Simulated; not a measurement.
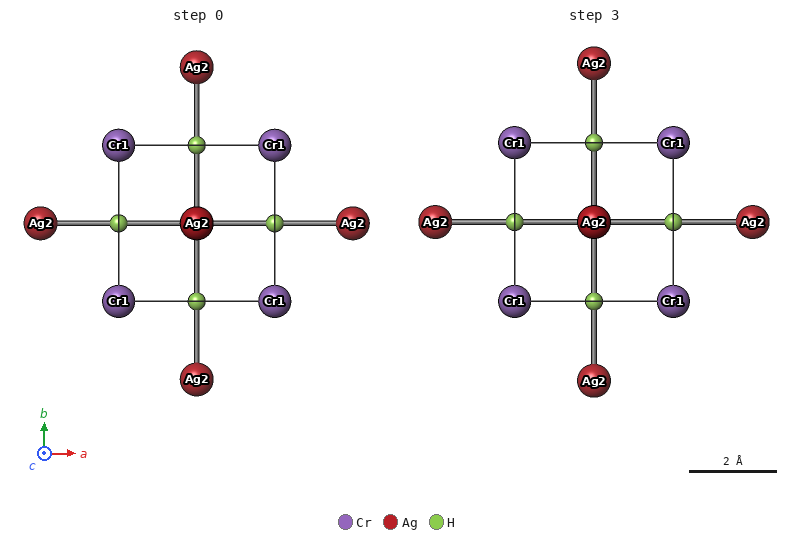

The structure of a crystal of CrAgH$_{3}$ (built on the cubic perovskite type) (coarse preliminary run) before (left) and after (right) a relaxation, at one scale.

A ball-and-stick model of the cell of the calculation, seen along the c axis.

Case: cubic perovskite type (Pm-3m, No. 221).

The calculation used DFT PBE, scalar-relativistic, plane waves, PAW. Set-up: plane-wave cutoff 420 eV; k-point mesh 6 × 6 × 6; occupations gaussian; smearing width 0.1 eV; collinear spin; cell and atoms relaxed; force threshold 0.04 eV/Å; at most 70 steps.

Summarise the run.

Answer. After 2 accepted moves (3 points after the start) the energy has fallen by 30.3 meV per cell of the calculation. All forces vanish by symmetry, so only the cell relaxes. The pressure goes from 4.34 to −0.05 GPa. The SCF was repeated once at an unchanged geometry on a basis and grid sized afresh for the cell, which shifted the energy by 2.7 meV per cell of the calculation at most. No atom moves by more than 0.005 Å relative to the cell. The drawn cell changes as follows: a = b = c 3.606 → 3.666 Å (+1.7 %); the volume changes by +5.1 %. Some distances before and after: Ag–H 1.803 → 1.833 Å. The space group stays Pm-3m (No. 221).

Time and hardware: the PBE cell relaxation behind this (5 atoms in its input) took 15 s of wall time on one thread of Arm Neoverse V1, with a peak memory of 0.33 GiB. Command: `dft run input.yaml --threads 1 --pin off --max-ram 2560MiB --backend cpu --events-out ev --progress --plain --runs-dir out`. The host was shared with other jobs. The program was a development build.
